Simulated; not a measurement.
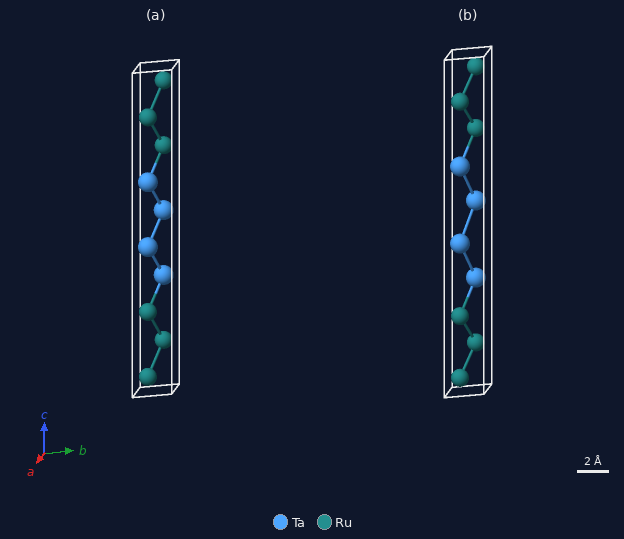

The structure of solid Ta$_{2}$Ru$_{3}$ (a generated structure, set up in P-3m1) (coarse preliminary run) before (left) and after (right) a relaxation, at one scale.

Style: ball-and-stick. Shown: the cell of the calculation, slightly off an axis.

These are results of DFT PBE, scalar-relativistic, plane waves, PAW, not measurements.

The input:
```yaml
crystal:
  lattice:
    - [2.76493058, 0.0, 0.0]
    - [-1.38246529, 2.39450012, 0.0]
    - [0.0, 0.0, 22.24236327]
  atoms:
    - { symbol: Ta, position: [0.33333333, 0.66666667, 0.35] }
    - { symbol: Ta, position: [0.33333333, 0.66666667, 0.55] }
    - { symbol: Ta, position: [0.66666667, 0.33333333, 0.45] }
    - { symbol: Ta, position: [0.66666667, 0.33333333, 0.65] }
    - { symbol: Ru, position: [0.33333333, 0.66666667, 0.95] }
    - { symbol: Ru, position: [0.33333333, 0.66666667, 0.15] }
    - { symbol: Ru, position: [0.33333333, 0.66666667, 0.75] }
    - { symbol: Ru, position: [0.66666667, 0.33333333, 0.05] }
    - { symbol: Ru, position: [0.66666667, 0.33333333, 0.25] }
    - { symbol: Ru, position: [0.66666667, 0.33333333, 0.85] }
basis:
  ecutwfc: 420
kpoints:
  mp_grid: { grid: [6, 6, 1] }
hamiltonian:
  xc: pbe
scf:
  occupations: { method: gaussian, width: 0.1 }
  lower_state_search: "off"
output:
  forces: true
  stress: true
  eigenvalues: true
relax:
  adjacent_minimum: "off"
  f_tol: 0.04
  max_steps: 70
  cell: { stress_tol: 0.4 }
```

Command:
```bash
dft run input.yaml --threads 4 --pin off --max-ram 8192MiB --backend cpu --events-out ev --progress --plain --runs-dir out
```

> What changed between the two?

The energy falls by 237 meV per atom in 5 accepted moves (6 points after the start). The largest force component goes from 3 to 0.013 eV/Å. The pressure goes from 17.67 to −0.16 GPa. The SCF was repeated once at an unchanged geometry on a basis and grid sized afresh for the cell, which shifted the energy by 0.4 meV per atom at most. The largest moves relative to the cell, 0.51 Å, are those of Ru7 and Ru9. Ru9 goes along −c. Largest moves by element: Ru 0.51 Å, Ta 0.50 Å. Cell: a = b 2.765 → 2.797 Å (+1.2 %), c 22.242 → 23.145 Å (+4.1 %). Volume +6.5 %. Near-neighbour distances that change, for instance: Ta1–Ta3 2.738 → 3.101 Å, Ta2–Ta3 2.738 → 3.095 Å, Ta1–Ru9 2.738 → 2.833 Å, Ru5–Ru8 2.738 → 2.652 Å. The space group stays P-3m1 (No. 164). Cost: 24 s on 4 threads of Arm Neoverse N1, on a shared host, peak memory 0.63 GiB.

Limits of the set-up: the k-point mesh may be coarse for a cell with partly filled bands.
